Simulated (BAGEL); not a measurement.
# GaH3SeO (SMILES [OH][GaH][SeH]) at 5 levels

Aim: a comparison of 5 runs (HF/STO-3G, B3LYP/6-31G*, B3LYP/def2-SVP, PBE0/def2-SVP, RI-MP2/def2-SVP) of GaH3SeO. 

The calculation is run with BAGEL 1.2.2.

6 further runs of the same task are left out: 5 that didn't finish, 1 set aside as unsound or not needed.

## 1. Starting point

GaH3SeO: 6 atoms, total charge 0, spin state singlet. As SMILES, `[OH][GaH][SeH]`. The coordinates come from a PBE0-D4/def2-TZVP relaxation. This is one conformer, not always the lowest.

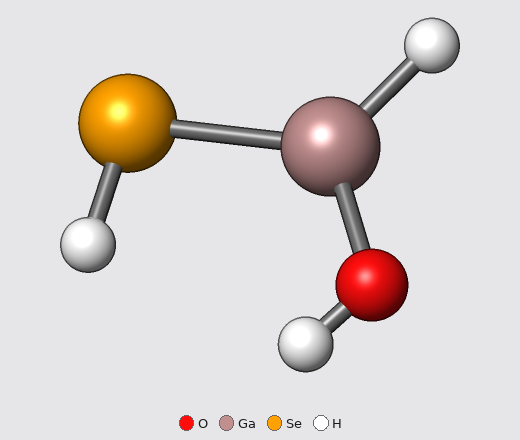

Viewed from a chosen angle; oxygen red, gallium pink, selenium orange, hydrogen white.

## 2. The energy at HF/STO-3G (density fitting with qzvpp-jkfit) (run 1)

Input file input.json:

```json
{ "bagel": [

{
  "title": "molecule",
  "basis": "sto-3g",
  "df_basis": "qzvpp-jkfit",
  "angstrom": true,
  "geometry": [
    { "atom": "O", "xyz": [      -0.993200,      -1.235100,       0.178200 ] },
    { "atom": "Ga", "xyz": [       0.020500,      -0.150500,      -0.807400 ] },
    { "atom": "Se", "xyz": [       1.211500,       1.558000,       0.233400 ] },
    { "atom": "H", "xyz": [      -0.988600,      -1.047100,       1.118600 ] },
    { "atom": "H", "xyz": [       0.072700,      -0.386000,      -2.338400 ] },
    { "atom": "H", "xyz": [       0.719200,       1.196600,       1.569400 ] }
  ]
},

{
  "title": "hf"
},

{
  "title": "print",
  "file": "orbitals.molden",
  "orbitals": true
}

]}
```

The run is started by

```sh
$ BAGEL_NUM_THREADS=1 BAGEL input.json > input.out
```

What it wrote:

```text
* using 1 threads per process

  ===============================================================
  ===============================================================

  *** Geometry ***

  { "atom" : "O", "xyz" : [     -1.876876,     -2.334001,      0.336749 ] },
  { "atom" : "Ga", "xyz" : [      0.038739,     -0.284404,     -1.525765 ] },
  { "atom" : "Se", "xyz" : [      2.289403,      2.944193,      0.441062 ] },
  { "atom" : "H", "xyz" : [     -1.868183,     -1.978732,      2.113848 ] },
  { "atom" : "H", "xyz" : [      0.137383,     -0.729434,     -4.418936 ] },
  { "atom" : "H", "xyz" : [      1.359091,      2.261246,      2.965736 ] },

  Number of auxiliary basis functions:      663

  Since a DF basis is specified, we compute 2- and 3-index integrals:
    o Being stored without compression. Storage requirement is 0.010 GB

  Number of basis functions:       44
  Number of electrons      :       76

    * METHOD: MOLECULE                             0.34

  *** RHF ***

  === Nuclear Repulsion ===
   407.2820192516

      * DIIS with orbital gradients will be used.

  === RHF iteration (sto-3g) ===
      0      -4349.98107975          0.01075509           0.09
      1      -4350.05801587          0.00439719           0.08
      2      -4350.06897445          0.00081325           0.08
[... 12 lines of this table left out ...]
     15      -4350.06981150          0.00000001           0.08
    * SCF iteration converged.

    * Permanent dipole moment:
           (    0.209465,     0.178169,    -0.450972) a.u.

    * METHOD: HF                                   1.51

    * METHOD: PRINT                                0.00

  ===============================================================
```

Wall time 2 s (1 thread of Arm Neoverse V2, shared host); peak memory 0.1 GiB.

## 3. The energy at B3LYP/6-31G(d) (density fitting with qzvpp-jkfit, spherical functions) (run 2)

Input file job.json:

```json
{ "bagel" : [

{
  "title" : "molecule",
  "basis" : "6-31gs.json",
  "df_basis" : "qzvpp-jkfit",
  "angstrom" : true,
  "geometry" : [
    { "atom" : "O", "xyz" : [      -0.993200,      -1.235100,       0.178200 ] },
    { "atom" : "Ga", "xyz" : [       0.020500,      -0.150500,      -0.807400 ] },
    { "atom" : "Se", "xyz" : [       1.211500,       1.558000,       0.233400 ] },
    { "atom" : "H", "xyz" : [      -0.988600,      -1.047100,       1.118600 ] },
    { "atom" : "H", "xyz" : [       0.072700,      -0.386000,      -2.338400 ] },
    { "atom" : "H", "xyz" : [       0.719200,       1.196600,       1.569400 ] }
  ]
},

{ "title" : "ks", "xc_func" : "b3lyp" },

{ "title" : "print", "file" : "orbitals.molden", "orbitals" : true }

]}
```

The basis set 6-31G* is read from a file made from the Basis Set Exchange's data (not shown).

The run is started by

```sh
$ BAGEL_NUM_THREADS=1 BAGEL job.json > job.out
```

What it wrote:

```text
* using 1 threads per process

  ===============================================================
  ===============================================================

  *** Geometry ***

[... 19 lines left out ...]
    * Removing 9386 points whose weight is below 1.00e-10
[... 2 lines left out ...]
  === Nuclear Repulsion ===
   407.2820192516

       - DIIS with orbital gradients will be used.

  === KS iteration (b3lyp / 6-31gs.json) ===
      0      -4282.51518013          0.13431089           0.44
      1      -3848.03031822          0.36157966           0.42
      2      -4211.07438334          0.16139462           0.42
[... 18 lines of this table left out ...]
     21      -4402.99048797          0.00000001           0.42
    * SCF iteration converged.

    * Permanent dipole moment:
           (   -0.027260,    -0.111872,    -0.407805) a.u.

    * METHOD: KS                                   9.46

    * METHOD: PRINT                                0.01

  ===============================================================
```

Wall time 10 s (1 thread of Arm Neoverse V2, shared host); peak memory 0.4 GiB.

Runs 3 to 4 aren't shown in full; the table further down has their settings and results.

## 4. The energy at RI-MP2/def2-SVP (density fitting with qzvpp-jkfit) (run 5)

Input file mp2.json:

```json
{ "bagel": [

{
  "title": "molecule",
  "basis": "svp",
  "df_basis": "qzvpp-jkfit",
  "angstrom": true,
  "geometry": [
    { "atom": "O", "xyz": [      -0.993200,      -1.235100,       0.178200 ] },
    { "atom": "Ga", "xyz": [       0.020500,      -0.150500,      -0.807400 ] },
    { "atom": "Se", "xyz": [       1.211500,       1.558000,       0.233400 ] },
    { "atom": "H", "xyz": [      -0.988600,      -1.047100,       1.118600 ] },
    { "atom": "H", "xyz": [       0.072700,      -0.386000,      -2.338400 ] },
    { "atom": "H", "xyz": [       0.719200,       1.196600,       1.569400 ] }
  ]
},

{ "title": "hf" },

{ "title": "mp2", "ncore": 19 }

]}
```

The run is started by

```sh
$ BAGEL_NUM_THREADS=1 BAGEL mp2.json > mp2.out
```

What it wrote:

```text
* using 1 threads per process

  ===============================================================
  ===============================================================

  *** Geometry ***

[... 30 lines left out ...]
    * SCF iteration converged.
[... 1 line left out ...]
    * Permanent dipole moment:
[... 2 lines left out ...]
    * METHOD: HF                                   3.21

  *** RHF ***

  === Nuclear Repulsion ===
   407.2820192516

      * DIIS with orbital gradients will be used.

  === RHF iteration (svp) ===
      0      -4399.16060796          0.00000000           0.19
    * SCF iteration converged.

    * Permanent dipole moment:
           (   -0.055162,    -0.136367,    -0.354980) a.u.

  === DF-MP2 calculation ===

    * freezing 19 orbitals
    * 3-index integral transformation done
    * assembly done

      MP2 correlation energy:   -0.6409474816      0.09

      MP2 total energy:       -4399.8015554375

    * METHOD: MP2                                  0.49

  ===============================================================
```

Wall time 4.5 s (1 thread of Arm Neoverse V2, shared host); peak memory 0.19 GiB.

## 5. Overview of the runs

```
run                                                                 level  frozen core orbitals   energy (Eh)  dipole moment (D)  HOMO energy (eV)  LUMO energy (eV)  wall time
  1                          HF/STO-3G (density fitting with qzvpp-jkfit)                     –  -4350.069811               1.34             -7.34              5.31        2 s
  2  B3LYP/6-31G* (density fitting with qzvpp-jkfit, spherical functions)                     –  -4402.990488               1.08             -7.03             -1.08       10 s
  3                     B3LYP/def2-SVP (density fitting with qzvpp-jkfit)                     –  -4402.980151               1.10             -6.99             -1.00       12 s
  4                      PBE0/def2-SVP (density fitting with qzvpp-jkfit)                     –  -4402.277623               1.08             -7.28             -0.79       13 s
  5                    RI-MP2/def2-SVP (density fitting with qzvpp-jkfit)                    19  -4399.801555                  –                 –                 –      4.5 s
```

## 6. Summary of results

| quantity | value |
| --- | --- |
| run 5: total energy | -4399.80156 Eh |
| run 5: correlation energy (19 core orbitals frozen) | -640.9 mEh |

In words: Over runs 1, 2, 3, 4 the dipole moment (its size) runs from 1.08 D (B3LYP/6-31G*) to 1.34 D (HF/STO-3G). The two ends differ in method and basis. Over runs 1, 2, 3, 4 the HOMO–LUMO gap runs from 5.96 eV (B3LYP/6-31G*) to 12.66 eV (HF/STO-3G). Totals of different functionals can't be ranked against each other. In run 1 the basis is minimal, so the values are rough. All runs together took 42 s, the longest 13 s.
